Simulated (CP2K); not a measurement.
# ZrO (SMILES [O][Zr]) at HF/3-21G

Aim: the vertical singlet–triplet gap of ZrO at HF/3-21G, from 2 runs. 

The results are computed with CP2K 2026.2.

8 further runs of the same task are left out: 5 that didn't finish, 3 set aside as unsound or not needed.

## 1. The molecule

ZrO has 2 atoms, charge 0, and is taken as a singlet. SMILES: `[O][Zr]`. Geometry: the measured bond length.

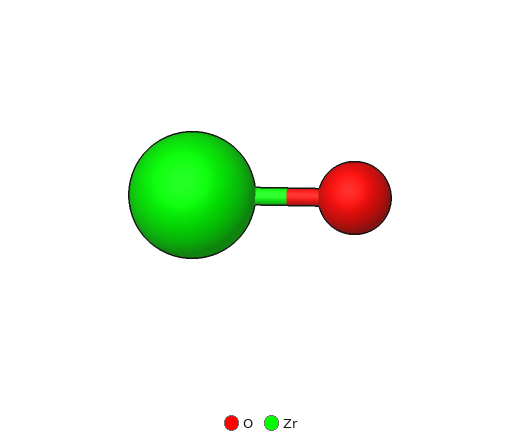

The structure, seen from a chosen angle (oxygen red, zirconium green).

## 2. The energy at HF/3-21G

Contents of molecule.xyz:

```xyz
2

O      0.000000     0.000000     0.000000
Zr     0.000000     0.000000     1.711600
```

Contents of run.inp:

```
&GLOBAL
 PROJECT run
 RUN_TYPE ENERGY
 PRINT_LEVEL MEDIUM
&END

&FORCE_EVAL
 METHOD QUICKSTEP
 &DFT
  BASIS_SET_FILE_NAME ./3_21g.basis
  POTENTIAL_FILE_NAME POTENTIAL
  CHARGE 0
  MULTIPLICITY 1
  &QS
   METHOD GAPW
   EPS_DEFAULT 1.0E-10
  &END
  &MGRID
   CUTOFF 280
   REL_CUTOFF 50
   NGRIDS 4
  &END
  &POISSON
   PERIODIC NONE
   POISSON_SOLVER MULTIPOLE
  &END
  &SCF
   SCF_GUESS ATOMIC
   EPS_SCF 1.0E-06
   MAX_SCF 40
   &OT ON
    MINIMIZER DIIS
    PRECONDITIONER FULL_ALL
   &END
   &OUTER_SCF
    EPS_SCF 1.0E-06
    MAX_SCF 10
   &END
  &END
  &XC
   &XC_FUNCTIONAL NONE
   &END
   &HF
    FRACTION 1
    &SCREENING
     EPS_SCHWARZ 1.0E-10
     SCREEN_ON_INITIAL_P F
    &END
    &INTERACTION_POTENTIAL
     POTENTIAL_TYPE COULOMB
    &END
    &MEMORY
     MAX_MEMORY 1050
    &END
   &END
  &END
  &PRINT
   &MOMENTS
    PERIODIC F
    REFERENCE COM
    MAX_MOMENT 1
   &END
   &MO_CUBES
    NLUMO 5
    NHOMO -1
    WRITE_CUBE F
   &END
   &LOWDIN ON
   &END
   &HIRSHFELD OFF
   &END
  &END
 &END
 &SUBSYS
  &CELL
   ABC [angstrom] 7 7 8.7
   PERIODIC NONE
  &END
  &TOPOLOGY
   COORD_FILE_NAME molecule.xyz
   COORD_FILE_FORMAT XYZ
   &CENTER_COORDINATES
   &END
  &END
  &KIND O
   BASIS_SET 3-21G
   POTENTIAL ALL
   LEBEDEV_GRID 194
   RADIAL_GRID 100
  &END
  &KIND Zr
   BASIS_SET 3-21G
   POTENTIAL ALL
   LEBEDEV_GRID 194
   RADIAL_GRID 100
   &POTENTIAL
    10 18 12
    0.50000000 0
   &END
  &END
 &END
&END
```

Started as:

```console
$ OMP_NUM_THREADS=1 cp2k.psmp -i run.inp -o run.out
```

Standard output:

```text
CP2K| version string:                                       CP2K version 2026.2
 CP2K| Input file name                                                   run.inp

 GLOBAL| Basis set file name                                       ./3_21g.basis
 GLOBAL| Potential file name                                           POTENTIAL
 GLOBAL| Coordinate file name                                       molecule.xyz
 GLOBAL| Method name                                                        CP2K
 GLOBAL| Project name                                                        run
 GLOBAL| Run type                                                         ENERGY
 GLOBAL| FFT library                                                       FFTW3
 GLOBAL| Diagonalization library                                       ScaLAPACK
 GLOBAL| Global print level                                               MEDIUM
 GLOBAL| Total number of message passing processes                             1
 GLOBAL| Number of threads for this process                                    1
 GLOBAL| CPU model name                                                  UNKNOWN

 CELL| Volume [angstrom^3]:                                           426.300000
 CELL| Vector a [angstrom]:       7.000     0.000     0.000   |a| =     7.000000
 CELL| Vector b [angstrom]:       0.000     7.000     0.000   |b| =     7.000000
 CELL| Vector c [angstrom]:       0.000     0.000     8.700   |c| =     8.700000
 CELL| Angle (b,c), alpha [degree]:                                    90.000000
 CELL| Angle (a,c), beta  [degree]:                                    90.000000
 CELL| Angle (a,b), gamma [degree]:                                    90.000000
 CELL| Numerically orthorhombic:                                             YES
 CELL| Periodicity                                                          NONE

 GENERATE|  Preliminary Number of Bonds generated:                             0
 GENERATE|  Achieved consistency in connectivity generation.

 PW_GRID| Information for grid number                                          1
 PW_GRID| Cutoff [a.u.]                                                     42.1
 PW_GRID| spherical cutoff:                                                   NO
 PW_GRID|   Bounds   1              0      49                Points:          50
 PW_GRID|   Bounds   2              0      49                Points:          50
 PW_GRID|   Bounds   3              0      49                Points:          50
 PW_GRID| Volume element (a.u.^3)  0.2301E-01     Volume (a.u.^3)      2876.8150
 PW_GRID| Grid span                                                    HALFSPACE

 DFT| Spin restricted Kohn-Sham (RKS) calculation                            RKS
 DFT| Multiplicity                                                             1
 DFT| Number of spin states                                                    1
 DFT| Charge                                                                   0
 DFT| Self-interaction correction (SIC)                                       NO
 DFT| Cutoffs: density                                              1.000000E-10
 DFT|          gradient                                             1.000000E-10
 DFT|          tau                                                  1.000000E-10
 DFT|          cutoff_smoothing_range                               0.000000E+00
 DFT| XC density smoothing                                                  NONE
 DFT| XC derivatives                                                          PW

 FUNCTIONAL| NO EXCHANGE-CORRELATION FUNCTIONAL USED.

 QS| Method:                                                                GAPW
 QS| Density plane wave grid type                        NON-SPHERICAL FULLSPACE
 QS| Number of grid levels:                                                    4
 QS| Density cutoff [a.u.]:                                                140.0
 QS| Multi grid cutoff [a.u.]: 1) grid level                               140.0
 QS|                           2) grid level                                46.7
 QS|                           3) grid level                                15.6
 QS|                           4) grid level                                 5.2
 QS| Grid level progression factor:                                          3.0
 QS| Relative density cutoff [a.u.]:                                        25.0
 QS| Interaction thresholds: eps_pgf_orb:                                1.0E-05
 QS|                         eps_filter_matrix:                          0.0E+00
 QS|                         eps_core_charge:                            1.0E-12
 QS|                         eps_rho_gspace:                             1.0E-10
 QS|                         eps_rho_rspace:                             1.0E-10
 QS|                         eps_gvg_rspace:                             1.0E-05
 QS|                         eps_ppl:                                    1.0E-02
 QS|                         eps_ppnl:                                   1.0E-07
 QS| GAPW|      One center basis from orbital basis primitives
 QS| GAPW|                   eps_fit:                                    1.0E-04
 QS| GAPW|                   eps_iso:                                    1.0E-12
 QS| GAPW|                   eps_svd:                                    1.0E-08
 QS| GAPW|                   eps_cpc:                                    1.0E-10
 QS| GAPW|   atom-r-grid: quadrature:                                     GC_LOG
 QS| GAPW|      atom-s-grid:  max l :                                          4
 QS| GAPW|      max_l_rho0 :                                                   2

 ATOMIC KIND INFORMATION
[... 186 lines left out ...]
 Energy components [Hartree]           Total Energy ::          -74.031281182530
[... 1 line left out ...]
                                     Kinetic Energy ::           73.884816982576
[... 2 lines left out ...]
                                        Core Energy ::         -102.820993694956
[... 1 line left out ...]
                                     Coulomb Energy ::           36.593091571444
[... 32 lines left out ...]
 Energy components [Hartree]           Total Energy ::        -3519.754887863822
[... 1 line left out ...]
                                     Kinetic Energy ::         3527.780475277412
[... 2 lines left out ...]
                                        Core Energy ::        -4867.762319384723
[... 1 line left out ...]
                                     Coulomb Energy ::         1455.755593780196
[... 36 lines left out ...]
  Decoupling Energy:                                               0.0055695668
[... 4 lines left out ...]
  Decoupling Energy:                                               0.0036501079
[... 3 lines left out ...]
  Decoupling Energy:                                               0.0028859705
[... 3 lines left out ...]
  Decoupling Energy:                                               0.0026160264
[... 3 lines left out ...]
  Decoupling Energy:                                               0.0025827672
[... 3 lines left out ...]
  Decoupling Energy:                                               0.0026291138
[... 3 lines left out ...]
  Decoupling Energy:                                               0.0028524866
[... 3 lines left out ...]
  Decoupling Energy:                                               0.0029186766
[... 3 lines left out ...]
  Decoupling Energy:                                               0.0029502610
[... 3 lines left out ...]
  Decoupling Energy:                                               0.0029309595
[... 3 lines left out ...]
  Decoupling Energy:                                               0.0028614243
[... 3 lines left out ...]
  Decoupling Energy:                                               0.0028083224
[... 3 lines left out ...]
  Decoupling Energy:                                               0.0027510357
[... 3 lines left out ...]
  Decoupling Energy:                                               0.0025890867
[... 3 lines left out ...]
  Decoupling Energy:                                               0.0025123332
[... 3 lines left out ...]
  Decoupling Energy:                                               0.0025105211
[... 3 lines left out ...]
  Decoupling Energy:                                               0.0024782519
[... 3 lines left out ...]
  Decoupling Energy:                                               0.0024627597
[... 3 lines left out ...]
  Decoupling Energy:                                               0.0024901326
[... 3 lines left out ...]
  Decoupling Energy:                                               0.0025486476
[... 15 lines left out ...]
  Core Hamiltonian energy:                                  -2929.15669281301462
[... 1 line left out ...]
  Exchange-correlation energy:                                  0.00000000000000
[... 5 lines left out ...]
  Total energy:                                             -3596.45087721698155
[... 14 lines left out ...]
  Step     Update method      Time    Convergence         Total energy    Change
[... 3 lines left out ...]
  Decoupling Energy:                                               0.0026041229
[... 3 lines left out ...]
  Decoupling Energy:                                               0.0025613945
[... 3 lines left out ...]
  Decoupling Energy:                                               0.0025180573
[... 3 lines left out ...]
  Decoupling Energy:                                               0.0025097151
[... 3 lines left out ...]
  Decoupling Energy:                                               0.0025263607
[... 3 lines left out ...]
  Decoupling Energy:                                               0.0025230163
[... 3 lines left out ...]
  Decoupling Energy:                                               0.0025192720
[... 3 lines left out ...]
  Decoupling Energy:                                               0.0025192201
[... 3 lines left out ...]
  Decoupling Energy:                                               0.0025189812
    18 OT DIIS     0.15E+00    0.1     0.00001386     -3596.4587143906 -8.31E-08
  Decoupling Energy:                                               0.0025189555
    19 OT DIIS     0.15E+00    0.1     0.00001198     -3596.4587144645 -7.39E-08
  Decoupling Energy:                                               0.0025188890
    20 OT DIIS     0.15E+00    0.1     0.00001081     -3596.4587144979 -3.34E-08
  Decoupling Energy:                                               0.0025187330
    21 OT DIIS     0.15E+00    0.1     0.00000649     -3596.4587145697 -7.18E-08
  Decoupling Energy:                                               0.0025187376
    22 OT DIIS     0.15E+00    0.1     0.00000416     -3596.4587145682  1.44E-09
  Decoupling Energy:                                               0.0025188721
    23 OT DIIS     0.15E+00    0.1     0.00000161     -3596.4587145389  2.93E-08
  Decoupling Energy:                                               0.0025188782
    24 OT DIIS     0.15E+00    0.1     0.00000077     -3596.4587145079  3.10E-08

  *** SCF run converged in    24 steps ***

  Electronic density on regular grids:        -27.5108419865       20.4891580135
  Core density on regular grids:               48.0000000000        0.0000000000
  Hard and soft densities (Lebedev):          -56.9963876245      -36.5072234036
  Total Rho_soft + Rho1_hard - Rho1_soft      -48.0000062075
  Total charge density (r-space):              -0.0000062075
  Total Rho_soft + Rho0_soft (g-space):        -0.0000064346

  Overlap energy of the core charge distribution:               0.00000066808130
  Self energy of the core charge distribution:               -975.61345390427880
  Core Hamiltonian energy:                                  -2929.29527706201316
  Hartree energy:                                             124.55381215114735
  Exchange-correlation energy:                                  0.00000000000000
  Hartree-Fock Exchange energy:                              -117.99881000725469

  GAPW| Exc from hard and soft atomic rho1:                     0.00000000000000
  GAPW| local Eh = 1 center integrals:                        301.89501364643792

  Total energy:                                             -3596.45871450788036

  outer SCF iter =    2 RMS gradient =   0.77E-06 energy =      -3596.4587145079
  outer SCF loop converged in   2 iterations or   64 steps

 !-----------------------------------------------------------------------------!
                     Mulliken Population Analysis

 #  Atom  Element  Kind  Atomic population                           Net charge
       1     O        1          8.560551                             -0.560551
       2     Zr       2         39.439449                              0.560551
 # Total charge                             48.000000                  0.000000

 !-----------------------------------------------------------------------------!

 LOWDIN POPULATION ANALYSIS

 #  Atom  Element  Kind  Atomic population                           Net charge
       1     O        1          8.290148                             -0.290148
       2     Zr       2         39.709852                              0.290148
 # Total charge                             48.000000                  0.000000

 ELECTRIC/MAGNETIC MOMENTS
  Reference Point [Bohr]              6.61404147      6.61404147      9.35490524
  Charges
    Electronic=    -48.00000000    Core=    48.00000000    Total=     0.00000000
  Dipoles are based on the traditional operator.
  Dipole moment [Debye]
    X= -0.5058665E-04 Y= -0.1373198E-03 Z=  0.2083274E+01  Total=      2.0832737

  Eigenvalues of the occupied subspace spin            1
 ---------------------------------------------
    -646.96460820    -91.36057164    -83.26455050    -83.26455022
     -83.26193257    -20.46920434    -16.29949048    -13.06813254
     -13.06813223    -13.05509373     -7.77463752     -7.77463223
      -7.76971219     -7.76794935     -7.76794897     -2.53202027
      -1.62593938     -1.53927240     -1.53927008     -1.15273652
      -0.48836957     -0.48663337     -0.48663078     -0.22359919
 Fermi Energy [eV] :   -6.084443

  Using OT eigensolver for additional unoccupied orbitals spin            1
  Lowest Eigenvalues of the unoccupied subspace spin            1
 -----------------------------------------------------
 OT| Eigensolver reached convergence in 121 iterations
       0.02731004      0.02731089      0.04062162      0.04064890
       0.06815156

 HOMO - LUMO gap [eV] :    6.827588

 ENERGY| Total FORCE_EVAL ( QS ) energy [hartree]          -3596.458714507880359

 MEMORY| Estimated peak process memory [MiB]                                 320

 -------------------------------------------------------------------------------
 ----                             MULTIGRID INFO                            ----
 -------------------------------------------------------------------------------
 count for grid        1:           6399          cutoff [a.u.]          140.00
 count for grid        2:            603          cutoff [a.u.]           46.67
 count for grid        3:            284          cutoff [a.u.]           15.56
 count for grid        4:             88          cutoff [a.u.]            5.19
 total gridlevel count  :           7374

 -------------------------------------------------------------------------------
 -                                                                             -
 -                                T I M I N G                                  -
 -                                                                             -
 -------------------------------------------------------------------------------
 SUBROUTINE                       CALLS  ASD         SELF TIME        TOTAL TIME
                                MAXIMUM       AVERAGE  MAXIMUM  AVERAGE  MAXIMUM
 CP2K                                 1  1.0    0.008    0.008   11.294   11.294
 qs_energies                          1  2.0    0.000    0.000   11.133   11.133
 scf_env_do_scf                       1  3.0    0.000    0.000   10.548   10.548
 scf_env_do_scf_inner_loop           64  4.0    0.005    0.005    8.795    8.795
 qs_ks_update_qs_env                 66  5.0    0.000    0.000    7.710    7.710
 rebuild_ks_matrix                   64  6.0    0.000    0.000    7.708    7.708
 qs_ks_build_kohn_sham_matrix        64  7.0    0.009    0.009    7.707    7.707
 fft_wrap_pw1pw2                    709  9.4    0.008    0.008    4.641    4.641
 fft_wrap_pw1pw2_140                322 10.2    0.034    0.034    4.284    4.284
 fft3d_s                            710 11.3    3.046    3.046    3.056    3.056
 qs_rho_update_rho_low               65  5.0    0.001    0.001    2.381    2.381
 calculate_rho_elec                  65  6.0    0.095    0.095    2.366    2.366
 hfx_ks_matrix                       64  8.0    0.001    0.001    2.347    2.347
 integrate_four_center               64  9.0    0.009    0.009    2.343    2.343
 density_rs2pw                       65  7.0    0.002    0.002    1.955    1.955
 -------------------------------------------------------------------------------

 -------------------------------------------------------------------------------
```

Run time: 12 s. Hardware: 1 thread of Arm Neoverse V1, shared host; peak memory 0.31 GiB.

(Continued in part 2 of 2.)
